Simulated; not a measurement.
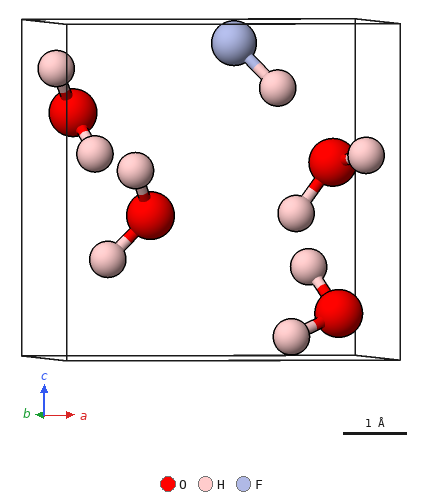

Starting frame of a dynamics run of a periodic cell with 4 H2O + 1 HF at 0.993 g/cm³. It starts from the last geometry of an earlier run, with fresh velocities. Style: ball-and-stick. Shown: the simulation cell, from a free direction.

Theory: DFT PBE, scalar-relativistic, plane waves, PAW.

The input:
```yaml
accuracy: low
crystal:
  lattice:
    - [5.360108, 0.0, 0.0]
    - [0.0, 5.360108, 0.0]
    - [0.0, 0.0, 5.360108]
  atoms:
    - { symbol: O, position: [0.29943696, 0.35729885, 0.42600805] }
    - { symbol: H, position: [0.17217067, 0.36243899, 0.29598244] }
    - { symbol: H, position: [0.24064096, 0.25439047, 0.56125974] }
    - { symbol: O, position: [0.81980035, 0.16090441, 0.58616548] }
    - { symbol: H, position: [0.70919646, 0.15659686, 0.43445811] }
    - { symbol: H, position: [0.89738795, -0.00465073, 0.6089598] }
    - { symbol: O, position: [0.12652916, 0.80062623, 0.72560641] }
    - { symbol: H, position: [0.17671085, 0.68398537, 0.60475474] }
    - { symbol: H, position: [0.06088514, 0.68597635, 0.85870319] }
    - { symbol: O, position: [0.89041306, 0.55600354, 0.13112816] }
    - { symbol: H, position: [0.73707555, 0.4699306, 0.06326097] }
    - { symbol: H, position: [0.81238689, 0.64692137, 0.26863072] }
    - { symbol: F, position: [0.53929273, 0.27894286, 0.93910879] }
    - { symbol: H, position: [0.66033235, 0.20433143, 0.80664911] }
basis:
  ecutwfc: 420.0
kpoints:
  mp_grid: { grid: [1, 1, 1] }
hamiltonian:
  xc: pbe
scf:
  occupations: { method: fermi_dirac, width: 0.05 }
  lower_state_search: "off"
md:
  timestep: 0.5
  n_steps: 400
  ensemble: nvt_nose_hoover
  temperature: 350.0
  initial_velocities: maxwell_boltzmann
  seed: 277906
  nose_hoover: { tau: 100.0, chain_length: 3 }
```

Command:
```bash
dft run input.yaml --threads 1 --pin off --max-ram 3072MiB --backend cpu --events-out ev --progress --plain --runs-dir out
```

### What does the trajectory do?

Over the second half the temperature averages 303 K (spread ±50 K). The potential energy still changes at the end, so equilibrium isn't shown. The potential energy in the second half lies on average 21.0 meV per atom above the first frame. Root-mean-square distances from the starting positions over the second half, with the common drift of all atoms taken out: F 0.86 Å, O 0.56 Å, H 0.53 Å. The heavy atoms stay within a fraction of a molecule's size of their starting places; so short a run doesn't tell a liquid from a solid.

Along the run (each row but the first and the last is the mean over the interval that it begins):

| time (fs) | potential energy (meV/atom) | T (K) |
| --- | --- | --- |
| 0.0 | 0.0 | 350 |
| 33.0 | 6.5 | 304 |
| 66.0 | 12.7 | 267 |
| 99.0 | 12.6 | 305 |
| 132.0 | 21.7 | 291 |
| 165.0 | 27.7 | 310 |
| 198.0 | 28.9 | 334 |

The paths of the atoms:

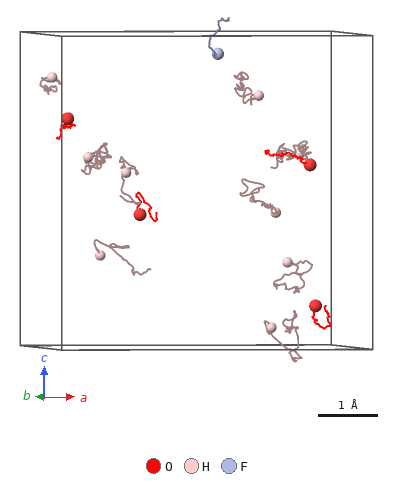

Limits of the set-up: the program's low-accuracy preset was used; the periodic images lie only 5.4 Å apart, so the values are limited by the cell's size.

Cost: the PBE dynamics run behind this (14 atoms in its input) took 3.3 min (wall time) on one thread of Arm Neoverse V1, with a peak memory of 0.28 GiB. The host was shared, and the program was a development build.
